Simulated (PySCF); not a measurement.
**Run report: C$_{2}$H$_{11}$NOSi$_{2}$, excited-state calculation**

The run: excited-state calculation of C$_{2}$H$_{11}$NOSi$_{2}$. Method and program: TDDFT PBE0/6-311G**, vertical, IEF-PCM chloroform (non-equilibrium linear response), core orbitals frozen in the response (PySCF 2.14.0).

The geometry comes from this level: GFN2-xTB. It belongs to a series of runs on one base structure; here: solvent chloroform; PBE0/6-311G**; 1 states; damp 0.2.

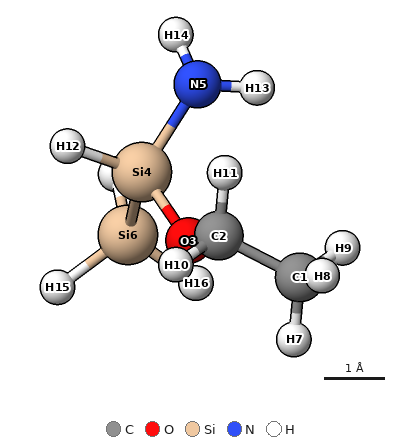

Figure 1. The structure as given in the input (ball-and-stick view, seen at a tilt; atoms are numbered from 1 in the order of the input).

**Summary**

| quantity | value |
| --- | --- |
| outcome | converged |
| total energy | −791.425857 hartree |
| HOMO | −7.05 eV |
| LUMO | 0.17 eV |
| dipole moment | 2.05 D |
| mean polarisability | 102.57 a.u. |
| lowest singlet excitation | 5.95 eV |
| hardware | 1 CPU thread, shared host |
| wall time | 30 s |
| peak memory | 0.85 GiB |

Settings chosen away from the usual ones: solvent chloroform; PBE0/6-311G**; 1 states; damp 0.2.

**Input file**
```
{"job": {"kind": "uv", "xc": "PBE0", "basis": "6-311G**", "solvent": "chloroform", "nstates": 1, "ntriplets": 5, "tda": false, "scf": {"damp": 0.2}}, "charge": 0, "multiplicity": 1}
C      2.591275     0.042863    -0.682783
C      1.664356     0.376737     0.476992
O      0.465741    -0.336907     0.354350
Si    -1.045707     0.175456     0.652509
N     -1.268000     1.689654    -0.169274
Si    -2.266817    -1.648501    -0.014470
H      2.777201    -1.027811    -0.712359
H      3.536474     0.566649    -0.566582
H      2.133024     0.339480    -1.623251
H      2.132773     0.094928     1.428390
H      1.460809     1.452050     0.499925
H     -1.212589     0.609565     2.051095
H     -0.976520     1.752545    -1.133415
H     -2.143804     2.173530    -0.056964
H     -2.398114    -2.675103     1.024109
H     -1.813147    -2.347946    -1.222989
H     -3.643954    -1.225158    -0.315194
```

The first line tells a small driver script what to run in PySCF; the rest is the geometry in Å.

Command:
```bash
OMP_NUM_THREADS=1 python <driver script> task.json out
```

**Output**
```
damping 0.20 in the first 6 cycles
final grid: 127560 points
cycle   1  E = -791.3123838173  dE =  4.226e-01  |g| = 7.819e-01  |ddm| = 3.001e+00
cycle   2  E = -791.3136690283  dE = -1.285e-03  |g| = 7.812e-01  |ddm| = 1.273e+00
cycle   3  E = -791.3144676149  dE = -7.986e-04  |g| = 8.117e-01  |ddm| = 1.213e+00
cycle   4  E = -791.2949447258  dE =  1.952e-02  |g| = 8.503e-01  |ddm| = 1.300e+00
cycle   5  E = -791.2896671284  dE =  5.278e-03  |g| = 9.093e-01  |ddm| = 1.339e+00
cycle   6  E = -790.9968889940  dE =  2.928e-01  |g| = 1.500e+00  |ddm| = 2.213e+00
cycle   7  E = -790.5751478131  dE =  4.217e-01  |g| = 2.323e+00  |ddm| = 2.743e+00
cycle   8  E = -791.4176874809  dE = -8.425e-01  |g| = 2.044e-01  |ddm| = 1.120e+00
cycle   9  E = -791.4256321201  dE = -7.945e-03  |g| = 3.086e-02  |ddm| = 1.713e-01
cycle  10  E = -791.4258252618  dE = -1.931e-04  |g| = 1.155e-02  |ddm| = 2.909e-02
cycle  11  E = -791.4258550906  dE = -2.983e-05  |g| = 2.691e-03  |ddm| = 9.723e-03
cycle  12  E = -791.4258564954  dE = -1.405e-06  |g| = 6.384e-04  |ddm| = 2.608e-03
cycle  13  E = -791.4258565797  dE = -8.427e-08  |g| = 1.861e-04  |ddm| = 6.651e-04
cycle  14  E = -791.4258565877  dE = -8.001e-09  |g| = 2.799e-05  |ddm| = 1.894e-04
cycle  15  E = -791.4258565879  dE = -1.862e-10  |g| = 9.076e-06  |ddm| = 3.591e-05
converged SCF energy = -791.4258565879

Static polarisability (au): isotropic 102.572, principal 92.664 100.027 115.026

Singlet excitations
state   eV       nm        f      main configurations
  1   5.9526    208.3   0.01804   H->L 0.95

Triplet excitations (Tamm-Dancoff, eV): 5.4567 5.5407 6.6870 6.7433 6.8750
```

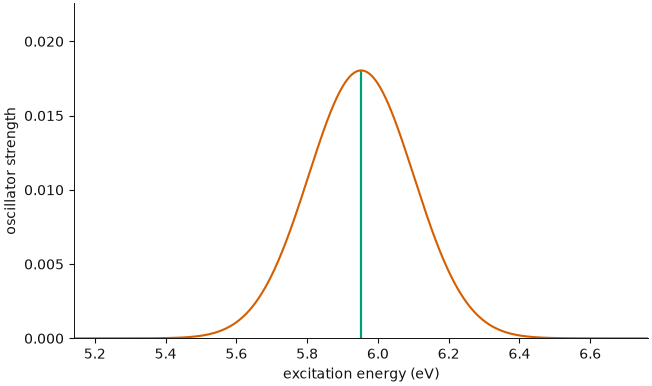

Figure 2. Computed excitations as sticks (degenerate states added up, dark ones marked on the axis), with a Gaussian envelope of 0.35 eV full width at half maximum, scaled to the tallest. Of the 1 states the lowest lies at 5.95 eV (f = 0.018); the strongest line is at 5.95 eV, or 208 nm (f = 0.018).

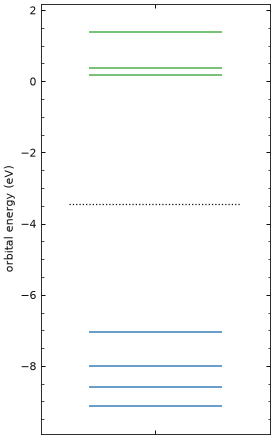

Figure 3. Orbital energies near the frontier; the dotted line parts filled from empty levels, and levels within 0.02 eV of each other stand side by side. Highest filled −7.05 eV, lowest empty 0.17 eV, 7.22 eV apart.

Hardware used: one thread of Arm Neoverse V1. The machine was shared with other jobs.
